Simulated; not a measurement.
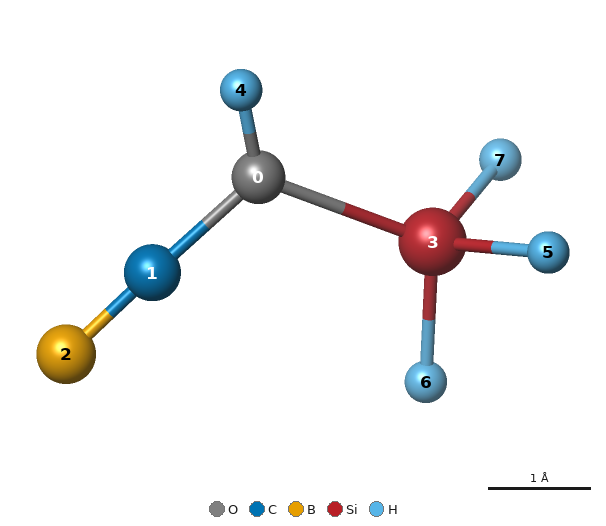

Starting geometry of the run. Atoms are numbered from 0, in the order of the input.

The calculation was set up as follows.

```yaml
crystal:
  periodic: [false, false, false]
  atoms:
    - {symbol: O, position_ang: [0.789193, 0.398149, 0.480619]}
    - {symbol: C, position_ang: [1.690830, -0.547260, -0.075032]}
    - {symbol: B, position_ang: [2.417647, -1.347529, -0.553063]}
    - {symbol: Si, position_ang: [-1.050522, 0.134799, -0.115284]}
    - {symbol: H, position_ang: [1.102935, 1.085387, 1.089035]}
    - {symbol: H, position_ang: [-1.717276, 1.278468, -0.854559]}
    - {symbol: H, position_ang: [-1.210559, -1.023768, -1.063213]}
    - {symbol: H, position_ang: [-2.097185, -0.142413, 0.946187]}
basis:
  gaussian: {orbitals: def2-SVPD}
total_charge: -1
hamiltonian: {xc: pbe, dispersion: d4}
relax: {f_tol: 0.03, max_steps: 250}
```

It was started with:

```sh
dft run in.yaml --threads 2 --pin off --events-out ev --progress --plain --max-ram 4352MiB
```

Output (its end):

```
997 factors; their error is unknown
mean field -11689.74451634 eV, -429.5901873820 hartree, gradient 1.7e-5 eV, S^2 0.000000; 1 other end points of the search recorded, 0 dependent functions left out
the calculation of the forces begins
reference -11689.74456720 eV, -429.5901892511 hartree; 19, 19 occupied and 100, 100 virtual orbitals, 997 factors
Total energy: -11689.91341773 eV, -429.5963943937 hartree
Atom 0 at     2.845469     0.265795    -0.093237 Å, force     0.002180     0.000480     0.000798 eV/Å
Atom 1 at     1.760163    -0.190450    -0.338701 Å, force    -0.002287    -0.000287    -0.000957 eV/Å
Atom 2 at     0.449515    -0.705332    -0.606994 Å, force    -0.000900    -0.001762    -0.000560 eV/Å
Atom 3 at    -0.983265     0.273975     0.316873 Å, force     0.001227     0.000192    -0.000416 eV/Å
Atom 4 at    -0.482672     1.426589     1.176244 Å, force    -0.000514     0.000932     0.000834 eV/Å
Atom 5 at    -2.064471     0.939876    -0.546455 Å, force    -0.000376     0.000196    -0.000364 eV/Å
Atom 6 at     0.273298    -1.661719    -1.343015 Å, force     0.000680     0.000566     0.000155 eV/Å
Atom 7 at    -1.872974    -0.512901     1.289975 Å, force    -0.000010    -0.000318     0.000511 eV/Å
Dipole moment:    -0.033504     0.117169     0.096047 e Å
```

Time and hardware: the calculation behind this (8 atoms in its input) took 1.7 min of wall time on 2 threads of Arm Neoverse V2. The host was shared with other jobs. The program was a development build.
